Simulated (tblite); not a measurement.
# Geometry relaxation of C4H12N2Si

The run: geometry relaxation of C4H12N2Si. Method and program: GFN2-xTB geometry optimisation, gas phase (tblite 0.8.0).

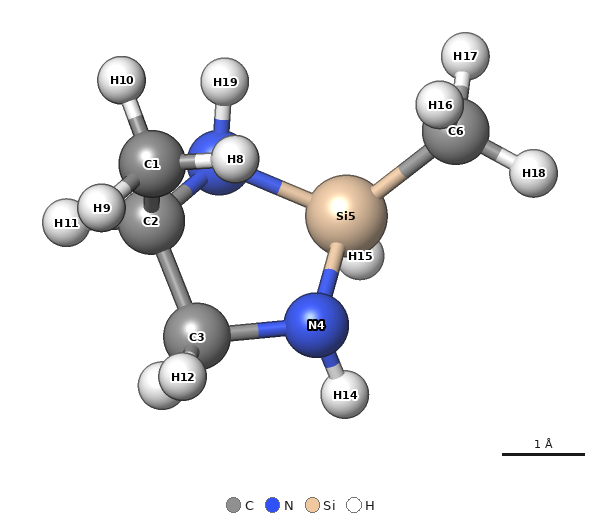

The structure as given in the input (ball-and-stick view, seen at a tilt; atoms are numbered from 1 in the order of the input).

The input
```
{"job": {"xc": "GFN2-xTB", "basis": "xTB", "kind": "relax"}, "charge": 0, "multiplicity": 1}
C      1.855200     0.243800     0.975600
C      1.105200    -0.874500     0.236000
C      1.020200    -0.628000    -1.271700
N     -0.229400     0.158800    -1.478200
Si    -1.439700    -0.213300    -0.301700
C     -2.192200     1.273400     0.439500
N     -0.293400    -0.989200     0.699400
H      1.382500     1.227900     0.822900
H      2.886200     0.311500     0.624700
H      1.870500     0.054800     2.059300
H      1.628800    -1.825800     0.434400
H      1.872900    -0.085900    -1.668000
H      0.925400    -1.580100    -1.797500
H     -0.586300    -0.022900    -2.405500
H     -2.367400    -1.196000    -0.878400
H     -1.431600     1.962400     0.843800
H     -2.845600     1.016200     1.279200
H     -2.789500     1.826000    -0.283400
H     -0.381500    -0.650000     1.662000
```

The first line tells a small driver script what to run in tblite; the rest is the geometry in Å.

Machine: 1 CPU thread, shared host.

Launch command:
```bash
OMP_NUM_THREADS=1 python <driver script> task.json out
```

The program's output
```
step      E/eV     max force
  0    -606.34602    1.994
  1    -606.47762    0.745
  2    -606.51353    0.676
  3    -606.55862    0.570
  4    -606.59217    0.552
  5    -606.61987    0.451
  6    -606.63849    0.338
  7    -606.65227    0.321
  8    -606.66243    0.248
  9    -606.67221    0.190
 10    -606.68156    0.217
 11    -606.68920    0.213
 12    -606.69516    0.195
 13    -606.70137    0.169
 14    -606.70818    0.204
 15    -606.71366    0.193
 16    -606.71712    0.138
 17    -606.71959    0.142
 18    -606.72224    0.128
 19    -606.72523    0.147
 20    -606.72811    0.123
 21    -606.73068    0.121
 22    -606.73329    0.205
 23    -606.73610    0.163
 24    -606.73910    0.115
 25    -606.74113    0.093
 26    -606.74300    0.102
 27    -606.74490    0.114
 28    -606.74633    0.088
 29    -606.74723    0.071
 30    -606.74796    0.060
 31    -606.74871    0.083
 32    -606.74933    0.074
 33    -606.74971    0.040
 34    -606.74999    0.036
 35    -606.75027    0.048
 36    -606.75057    0.051
 37    -606.75079    0.029
 38    -606.75093    0.025
 39    -606.75103    0.022
 40    -606.75115    0.032
 41    -606.75128    0.034
 42    -606.75140    0.032
 43    -606.75151    0.026
 44    -606.75160    0.027
 45    -606.75167    0.019
 46    -606.75171    0.013
 47    -606.75175    0.012
 48    -606.75178    0.015
 49    -606.75180    0.015
 50    -606.75183    0.014
 51    -606.75186    0.015
 52    -606.75189    0.009
 53    -606.75191    0.008
 54    -606.75192    0.009
 55    -606.75194    0.011
 56    -606.75196    0.012
 57    -606.75198    0.014
 58    -606.75201    0.010
 59    -606.75203    0.010
 60    -606.75205    0.012
 61    -606.75208    0.017
 62    -606.75211    0.015
 63    -606.75213    0.010
 64    -606.75214    0.009
 65    -606.75216    0.012
 66    -606.75218    0.017
 67    -606.75220    0.013
 68    -606.75221    0.006
 69    -606.75222    0.006
 70    -606.75223    0.010
 71    -606.75224    0.014
 72    -606.75225    0.013
 73    -606.75227    0.010
 74    -606.75228    0.009
 75    -606.75229    0.009
 76    -606.75229    0.009
 77    -606.75230    0.005
 78    -606.75231    0.005
 79    -606.75231    0.006
 80    -606.75231    0.006
 81    -606.75232    0.005
 82    -606.75232    0.006
 83    -606.75233    0.005
 84    -606.75233    0.006
 85    -606.75234    0.005
 86    -606.75234    0.005
 87    -606.75234    0.004
 88    -606.75235    0.007
 89    -606.75235    0.006
 90    -606.75236    0.006
 91    -606.75236    0.007
 92    -606.75237    0.007
 93    -606.75238    0.011
 94    -606.75239    0.012
 95    -606.75240    0.009
 96    -606.75241    0.009
 97    -606.75243    0.008
 98    -606.75244    0.010
 99    -606.75245    0.009
100    -606.75246    0.008
101    -606.75247    0.008
102    -606.75248    0.011
103    -606.75249    0.010
104    -606.75249    0.006
105    -606.75249    0.003
106    -606.75250    0.003
107    -606.75250    0.003
108    -606.75250    0.004
109    -606.75250    0.003
110    -606.75250    0.003
```

Trajectory as extended XYZ (Å, eV, eV/Å), 12 frames, from step=0 to step=110
```
19
Properties=species:S:1:pos:R:3:forces:R:3 step=0 energy=-606.34602
C     1.8552    0.2438    0.9756   -0.1140   0.2990   0.1390
C     1.1052   -0.8745    0.2360   -0.4030   0.1790   0.3710
C     1.0202   -0.6280   -1.2717   -1.3630   0.3200   0.1350
N    -0.2294    0.1588   -1.4782    0.6880  -0.3590  -0.8340
Si   -1.4397   -0.2133   -0.3017    0.7610  -1.2330  -1.1040
C    -2.1922    1.2734    0.4395   -0.6670   1.6380   0.9200
N    -0.2934   -0.9892    0.6994    0.8620   0.1030   1.4100
H     1.3825    1.2279    0.8229    0.0610  -0.4880  -0.1030
H     2.8862    0.3115    0.6247   -0.1120  -0.0790   0.0340
H     1.8705    0.0548    2.0593   -0.0060  -0.0510  -0.3670
H     1.6288   -1.8258    0.4344   -0.1720   0.1290  -0.0230
H     1.8729   -0.0859   -1.6680    0.0870   0.1510   0.0390
H     0.9254   -1.5801   -1.7975    0.1150  -0.0960   0.0130
H    -0.5863   -0.0229   -2.4055    0.3480   0.4210  -0.2410
H    -2.3674   -1.1960   -0.8784   -0.2030  -0.0480   0.2430
H    -1.4316    1.9624    0.8438   -0.3250  -0.2300  -0.2490
H    -2.8456    1.0162    1.2792    0.0920   0.0210  -0.2660
H    -2.7895    1.8260   -0.2834    0.0360  -0.0110   0.1540
H    -0.3815   -0.6500    1.6620    0.3170  -0.6670  -0.2740
19
Properties=species:S:1:pos:R:3:forces:R:3 step=10 energy=-606.68156
C     1.8532    0.2507    0.9578    0.0310  -0.0080  -0.0190
C     1.0780   -0.8609    0.2484    0.1560   0.0330  -0.0340
C     0.9754   -0.6329   -1.2669    0.1670  -0.1220   0.0660
N    -0.2400    0.0991   -1.5327    0.1180   0.1450  -0.0120
Si   -1.4210   -0.2243   -0.3216    0.0970  -0.0170   0.0350
C    -2.2138    1.3164    0.4308   -0.0040  -0.0600  -0.0600
N    -0.2749   -0.9322    0.7487    0.0640  -0.1650   0.0000
H     1.3638    1.2055    0.7811    0.0260  -0.0080  -0.0260
H     2.8813    0.2997    0.6070   -0.0120   0.0060  -0.0320
H     1.8679    0.0537    2.0292    0.0090   0.0480  -0.0080
H     1.6044   -1.8147    0.4249   -0.1040   0.0420   0.0490
H     1.8516   -0.0744   -1.6246   -0.1200  -0.0600  -0.0190
H     0.9580   -1.6122   -1.7645    0.0530   0.0200  -0.0460
H    -0.4500    0.1272   -2.5165   -0.0650   0.1080   0.0350
H    -2.3999   -1.2265   -0.7535   -0.1270  -0.0870   0.0820
H    -1.4652    1.9912    0.8270    0.0150   0.1140   0.0120
H    -2.8521    1.0091    1.2490   -0.0920   0.0320   0.0580
H    -2.8207    1.8565   -0.2800   -0.0820   0.0720  -0.0670
H    -0.3059   -0.8220    1.7488   -0.1290  -0.0900  -0.0140
19
Properties=species:S:1:pos:R:3:forces:R:3 step=20 energy=-606.72811
C     1.8614    0.2532    0.9369    0.0270   0.0420   0.0280
C     1.0938   -0.8810    0.2560    0.0830   0.0320  -0.0300
C     0.9928   -0.6472   -1.2608    0.0470  -0.0850   0.0300
N    -0.2158    0.1112   -1.4923    0.0330   0.0860   0.0820
Si   -1.4122   -0.2225   -0.3005    0.0160   0.0260   0.0890
C    -2.2359    1.3346    0.4049    0.0030  -0.0090  -0.0210
N    -0.2673   -0.9870    0.7313    0.0440  -0.0190  -0.0230
H     1.3745    1.2007    0.7291   -0.0560   0.0360  -0.0180
H     2.8866    0.3005    0.5799    0.0250  -0.0410  -0.0610
H     1.8909    0.0998    2.0127   -0.0560  -0.0070   0.0630
H     1.6224   -1.8255    0.4612   -0.0320   0.0240  -0.0770
H     1.8673   -0.0989   -1.6342   -0.0830   0.0110   0.0790
H     0.9710   -1.6160   -1.7761   -0.0750  -0.0530  -0.0170
H    -0.4129    0.2717   -2.4644   -0.0110   0.0050  -0.0290
H    -2.4298   -1.2359   -0.6211   -0.0240  -0.0130  -0.0680
H    -1.5119    2.0431    0.7932    0.0160   0.0270   0.0030
H    -2.8859    1.0431    1.2233   -0.0060   0.0130   0.0130
H    -2.8502    1.8547   -0.3199    0.0020  -0.0370  -0.0720
H    -0.3486   -0.9894    1.7331    0.0480  -0.0380   0.0300
19
Properties=species:S:1:pos:R:3:forces:R:3 step=30 energy=-606.74796
C     1.8596    0.2571    0.9246    0.0200   0.0370   0.0380
C     1.1102   -0.8967    0.2589    0.0050   0.0190   0.0160
C     0.9830   -0.6514   -1.2460   -0.0300   0.0170  -0.0310
N    -0.1956    0.1664   -1.4286   -0.0180  -0.0160   0.0140
Si   -1.3928   -0.2244   -0.2507   -0.0110   0.0100   0.0160
C    -2.2414    1.3433    0.3889   -0.0160   0.0310   0.0170
N    -0.2452   -1.0349    0.7434    0.0180  -0.0010  -0.0270
H     1.3663    1.1963    0.6906   -0.0360  -0.0020  -0.0370
H     2.8845    0.2948    0.5643    0.0270   0.0080   0.0180
H     1.8756    0.1354    2.0047   -0.0020  -0.0390   0.0460
H     1.6609   -1.8305    0.4387   -0.0090  -0.0160   0.0210
H     1.8643   -0.1259   -1.6235    0.0290  -0.0180  -0.0480
H     0.8983   -1.6118   -1.7699   -0.0140  -0.0270  -0.0240
H    -0.4083    0.3421   -2.3957   -0.0200   0.0270  -0.0100
H    -2.4202   -1.2171   -0.6184    0.0420  -0.0180  -0.0160
H    -1.5434    2.0906    0.7532    0.0100  -0.0090  -0.0160
H    -2.9111    1.0902    1.2042    0.0030  -0.0040  -0.0030
H    -2.8420    1.8017   -0.3889    0.0010  -0.0020  -0.0010
H    -0.3126   -1.1160    1.7427    0.0000   0.0040   0.0270
19
Properties=species:S:1:pos:R:3:forces:R:3 step=40 energy=-606.75115
C     1.8597    0.2581    0.9284    0.0020   0.0150   0.0080
C     1.1167   -0.8968    0.2561   -0.0060   0.0040   0.0040
C     0.9776   -0.6553   -1.2506   -0.0210   0.0190  -0.0150
N    -0.1945    0.1752   -1.4196   -0.0030   0.0020   0.0020
Si   -1.3882   -0.2227   -0.2409   -0.0070  -0.0170  -0.0200
C    -2.2433    1.3460    0.3872   -0.0050   0.0120   0.0070
N    -0.2370   -1.0342    0.7466   -0.0020  -0.0170   0.0000
H     1.3571    1.1904    0.6862    0.0030   0.0140  -0.0020
H     2.8897    0.3051    0.5833    0.0010  -0.0020  -0.0090
H     1.8636    0.1310    2.0091   -0.0110  -0.0100   0.0070
H     1.6651   -1.8314    0.4385    0.0070  -0.0110  -0.0080
H     1.8605   -0.1449   -1.6459    0.0200  -0.0060  -0.0070
H     0.8737   -1.6177   -1.7697   -0.0110  -0.0080   0.0080
H    -0.4173    0.3669   -2.3822    0.0240   0.0010   0.0110
H    -2.3942   -1.2293   -0.6296    0.0040   0.0030   0.0120
H    -1.5437    2.0961    0.7420    0.0050  -0.0010  -0.0040
H    -2.9132    1.1018    1.2044    0.0030  -0.0100   0.0030
H    -2.8425    1.7959   -0.3965   -0.0040  -0.0010  -0.0010
H    -0.2999   -1.1251    1.7458    0.0010   0.0120   0.0060
19
Properties=species:S:1:pos:R:3:forces:R:3 step=50 energy=-606.75183
C     1.8566    0.2597    0.9301    0.0030   0.0010  -0.0030
C     1.1170   -0.8955    0.2542    0.0010  -0.0060   0.0000
C     0.9748   -0.6563   -1.2521    0.0000   0.0000  -0.0030
N    -0.1909    0.1828   -1.4168   -0.0030   0.0020  -0.0100
Si   -1.3865   -0.2240   -0.2429   -0.0010  -0.0040  -0.0040
C    -2.2428    1.3438    0.3861   -0.0020   0.0050   0.0020
N    -0.2364   -1.0400    0.7444   -0.0020   0.0040   0.0130
H     1.3574    1.1940    0.6879   -0.0060   0.0010   0.0010
H     2.8878    0.3061    0.5889    0.0060  -0.0010  -0.0040
H     1.8552    0.1279    2.0106   -0.0040   0.0050  -0.0010
H     1.6697   -1.8284    0.4334    0.0020  -0.0100   0.0050
H     1.8620   -0.1586   -1.6546    0.0040   0.0020   0.0010
H     0.8574   -1.6209   -1.7646   -0.0010  -0.0030   0.0000
H    -0.4085    0.3815   -2.3790    0.0040   0.0060   0.0060
H    -2.3890   -1.2355   -0.6261   -0.0020   0.0030  -0.0040
H    -1.5422    2.0948    0.7364    0.0060   0.0050   0.0020
H    -2.9086    1.0994    1.2063    0.0010  -0.0100   0.0070
H    -2.8458    1.7922   -0.3952   -0.0060  -0.0030  -0.0060
H    -0.2970   -1.1136    1.7456   -0.0010   0.0020  -0.0030
19
Properties=species:S:1:pos:R:3:forces:R:3 step=60 energy=-606.75205
C     1.8561    0.2596    0.9279   -0.0050  -0.0010  -0.0020
C     1.1169   -0.8976    0.2548   -0.0030  -0.0040   0.0010
C     0.9749   -0.6594   -1.2520    0.0070  -0.0050   0.0040
N    -0.1870    0.1848   -1.4151    0.0010   0.0100  -0.0070
Si   -1.3850   -0.2239   -0.2452    0.0010   0.0080   0.0060
C    -2.2424    1.3413    0.3874   -0.0050   0.0030   0.0010
N    -0.2369   -1.0386    0.7458   -0.0060  -0.0010   0.0050
H     1.3546    1.1919    0.6826    0.0000   0.0060  -0.0020
H     2.8877    0.3071    0.5872   -0.0020  -0.0040   0.0010
H     1.8523    0.1315    2.0088    0.0060   0.0010  -0.0010
H     1.6684   -1.8310    0.4360   -0.0010  -0.0010   0.0020
H     1.8647   -0.1662   -1.6545   -0.0010   0.0010  -0.0020
H     0.8521   -1.6235   -1.7642    0.0040  -0.0040   0.0030
H    -0.4003    0.3949   -2.3756    0.0040  -0.0020  -0.0020
H    -2.3890   -1.2315   -0.6328    0.0010  -0.0070  -0.0040
H    -1.5438    2.0964    0.7328    0.0050   0.0020   0.0010
H    -2.9014    1.0925    1.2117   -0.0030   0.0000   0.0080
H    -2.8527    1.7851   -0.3908   -0.0090   0.0010  -0.0020
H    -0.2988   -1.1041    1.7477    0.0070  -0.0030  -0.0090
19
Properties=species:S:1:pos:R:3:forces:R:3 step=70 energy=-606.75223
C     1.8550    0.2596    0.9257    0.0000  -0.0010   0.0000
C     1.1156   -0.8993    0.2560   -0.0010   0.0000   0.0020
C     0.9761   -0.6623   -1.2510    0.0030  -0.0020   0.0020
N    -0.1817    0.1878   -1.4145   -0.0010   0.0050  -0.0030
Si   -1.3836   -0.2207   -0.2481    0.0020   0.0060   0.0080
C    -2.2453    1.3404    0.3904    0.0010   0.0000  -0.0010
N    -0.2390   -1.0380    0.7454   -0.0010   0.0040   0.0030
H     1.3537    1.1912    0.6767    0.0040   0.0020   0.0010
H     2.8862    0.3044    0.5838    0.0010   0.0020   0.0030
H     1.8525    0.1361    2.0071    0.0010  -0.0020  -0.0010
H     1.6657   -1.8329    0.4403    0.0000   0.0020  -0.0020
H     1.8681   -0.1734   -1.6537    0.0010   0.0000  -0.0010
H     0.8493   -1.6265   -1.7619   -0.0020  -0.0010  -0.0010
H    -0.3912    0.4018   -2.3750    0.0000  -0.0020  -0.0030
H    -2.3834   -1.2294   -0.6438   -0.0050  -0.0050  -0.0020
H    -1.5470    2.0990    0.7291   -0.0010   0.0020  -0.0020
H    -2.8959    1.0896    1.2211    0.0050  -0.0050   0.0000
H    -2.8652    1.7804   -0.3826   -0.0010  -0.0020   0.0000
H    -0.2997   -1.0987    1.7475   -0.0040  -0.0040  -0.0040
19
Properties=species:S:1:pos:R:3:forces:R:3 step=80 energy=-606.75231
C     1.8564    0.2602    0.9255   -0.0010  -0.0020   0.0020
C     1.1149   -0.8982    0.2569    0.0020  -0.0010   0.0010
C     0.9762   -0.6631   -1.2502    0.0010   0.0000  -0.0010
N    -0.1787    0.1911   -1.4153   -0.0010   0.0000  -0.0010
Si   -1.3827   -0.2178   -0.2508    0.0000   0.0030   0.0050
C    -2.2465    1.3402    0.3913   -0.0010   0.0000   0.0010
N    -0.2403   -1.0346    0.7449    0.0020   0.0020   0.0000
H     1.3575    1.1928    0.6754    0.0030  -0.0010   0.0010
H     2.8882    0.3026    0.5846   -0.0030  -0.0010   0.0000
H     1.8534    0.1375    2.0069   -0.0010   0.0000   0.0020
H     1.6636   -1.8324    0.4421    0.0020  -0.0010   0.0000
H     1.8699   -0.1786   -1.6540    0.0020   0.0020  -0.0020
H     0.8452   -1.6277   -1.7593    0.0010  -0.0020   0.0000
H    -0.3879    0.4018   -2.3766    0.0000   0.0010  -0.0020
H    -2.3806   -1.2274   -0.6497   -0.0060  -0.0010  -0.0010
H    -1.5502    2.1032    0.7243   -0.0010  -0.0010  -0.0040
H    -2.8885    1.0850    1.2273    0.0000   0.0020   0.0000
H    -2.8754    1.7756   -0.3771   -0.0010  -0.0020   0.0020
H    -0.3043   -1.1010    1.7464    0.0020   0.0010  -0.0010
19
Properties=species:S:1:pos:R:3:forces:R:3 step=90 energy=-606.75236
C     1.8577    0.2596    0.9266   -0.0010   0.0000   0.0000
C     1.1154   -0.8976    0.2569    0.0020  -0.0010  -0.0010
C     0.9768   -0.6631   -1.2504   -0.0010   0.0010  -0.0010
N    -0.1782    0.1910   -1.4157   -0.0010   0.0000   0.0000
Si   -1.3830   -0.2170   -0.2515    0.0010   0.0020   0.0030
C    -2.2482    1.3399    0.3914    0.0010   0.0000  -0.0010
N    -0.2401   -1.0330    0.7444    0.0020  -0.0020  -0.0030
H     1.3611    1.1932    0.6762    0.0010   0.0000  -0.0010
H     2.8900    0.2999    0.5871   -0.0030   0.0000   0.0010
H     1.8527    0.1369    2.0081    0.0000  -0.0010  -0.0010
H     1.6639   -1.8320    0.4422   -0.0020  -0.0040   0.0010
H     1.8703   -0.1792   -1.6558    0.0010   0.0030   0.0050
H     0.8457   -1.6282   -1.7588   -0.0010   0.0000   0.0000
H    -0.3866    0.4023   -2.3770   -0.0020   0.0020  -0.0030
H    -2.3829   -1.2246   -0.6518    0.0020  -0.0020   0.0010
H    -1.5523    2.1063    0.7172   -0.0020   0.0000  -0.0020
H    -2.8842    1.0857    1.2323    0.0030   0.0010  -0.0020
H    -2.8834    1.7707   -0.3744    0.0000  -0.0020   0.0020
H    -0.3044   -1.1018    1.7456   -0.0010   0.0020   0.0020
19
Properties=species:S:1:pos:R:3:forces:R:3 step=100 energy=-606.75246
C     1.8593    0.2556    0.9288   -0.0010   0.0030   0.0000
C     1.1149   -0.8987    0.2563    0.0050   0.0020   0.0000
C     0.9776   -0.6607   -1.2508   -0.0010   0.0020   0.0010
N    -0.1785    0.1920   -1.4163    0.0010   0.0010   0.0060
Si   -1.3827   -0.2155   -0.2515   -0.0010   0.0000   0.0020
C    -2.2499    1.3410    0.3900   -0.0010  -0.0010  -0.0030
N    -0.2407   -1.0333    0.7437    0.0050   0.0050  -0.0030
H     1.3682    1.1916    0.6766   -0.0050   0.0000   0.0000
H     2.8932    0.2923    0.5935   -0.0030  -0.0040   0.0020
H     1.8490    0.1326    2.0102    0.0030   0.0000  -0.0010
H     1.6619   -1.8343    0.4402   -0.0030  -0.0030  -0.0020
H     1.8709   -0.1735   -1.6525    0.0000  -0.0030   0.0000
H     0.8491   -1.6249   -1.7615    0.0000   0.0040  -0.0010
H    -0.3871    0.4042   -2.3774    0.0010  -0.0010  -0.0020
H    -2.3819   -1.2244   -0.6505   -0.0010  -0.0010   0.0000
H    -1.5569    2.1190    0.6940   -0.0010  -0.0070  -0.0020
H    -2.8689    1.0904    1.2448    0.0050   0.0040  -0.0030
H    -2.9029    1.7551   -0.3700   -0.0010   0.0010   0.0030
H    -0.3043   -1.0992    1.7451   -0.0020  -0.0010   0.0050
19
Properties=species:S:1:pos:R:3:forces:R:3 step=110 energy=-606.75250
C     1.8604    0.2535    0.9301    0.0000   0.0010   0.0010
C     1.1147   -0.8992    0.2565    0.0010   0.0010  -0.0010
C     0.9780   -0.6589   -1.2504   -0.0020   0.0010   0.0000
N    -0.1780    0.1940   -1.4155   -0.0020  -0.0010   0.0010
Si   -1.3830   -0.2154   -0.2521   -0.0020  -0.0020   0.0000
C    -2.2513    1.3407    0.3881    0.0000   0.0020   0.0010
N    -0.2409   -1.0315    0.7442    0.0010   0.0000  -0.0020
H     1.3704    1.1900    0.6771   -0.0010   0.0010   0.0010
H     2.8948    0.2883    0.5965   -0.0010   0.0000  -0.0020
H     1.8488    0.1307    2.0114    0.0010  -0.0020   0.0010
H     1.6597   -1.8363    0.4388    0.0000   0.0000   0.0000
H     1.8715   -0.1710   -1.6510    0.0000  -0.0030   0.0010
H     0.8497   -1.6219   -1.7634    0.0020   0.0000   0.0010
H    -0.3863    0.4055   -2.3769    0.0000   0.0010   0.0010
H    -2.3814   -1.2254   -0.6507    0.0010   0.0000  -0.0010
H    -1.5579    2.1232    0.6788    0.0010   0.0000  -0.0010
H    -2.8589    1.0937    1.2518    0.0010   0.0000   0.0000
H    -2.9152    1.7473   -0.3664    0.0010  -0.0010  -0.0010
H    -0.3048   -1.0981    1.7456   -0.0010   0.0000  -0.0010
```

Key numbers

```csv
quantity,value
outcome,converged
total energy,−606.7525 eV
wall time,0.73 s
peak memory,0.18 GiB
```

Hardware used: one thread of Arm Neoverse V1. The machine was shared with other jobs.
